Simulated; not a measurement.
# The potential across F/Ag(110)

A slab of F/Ag(110) between vacuum on both sides (r²SCAN, 4 × 5 k-points in the plane). The curve is the electrostatic potential energy of an electron, averaged over planes parallel to the surface; zero is the Fermi level.

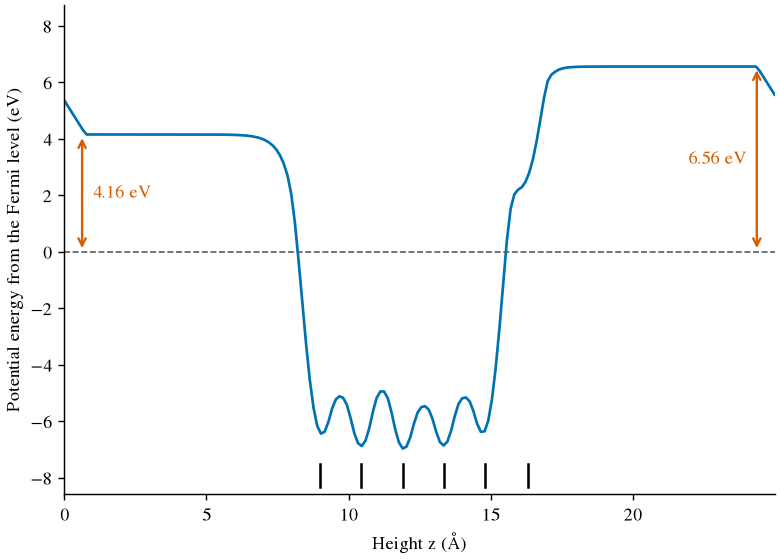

Away from the slab the potential is flat, and its height above the Fermi level is the work function: 6.56 eV on the upper face and 4.16 eV on the lower one. The difference of 2.40 eV is the step that the slab's dipole makes between its two sides. The kink at the cell's edge is the counter-step of the dipole correction. The ticks at the foot mark the six atomic layers, the adsorbate among them, 7.3 Å from the first to the last. There is one F atom to 23.7 Å² of surface. F sits on the upper face alone. The lower face is bare. Near the atoms the curve depends on how their cores are smoothed; only its flat parts count here. With so few layers the work function can still change by about a tenth of an eV as the slab grows.

Values given without a source come from calculations.

Measured cost: 16 min on 4 threads of Arm Neoverse V1, shared host (relaxation of atoms and DOS, r2SCAN, Ag10F, 22 atoms, k-mesh 4×5×1, cutoff 500 eV).
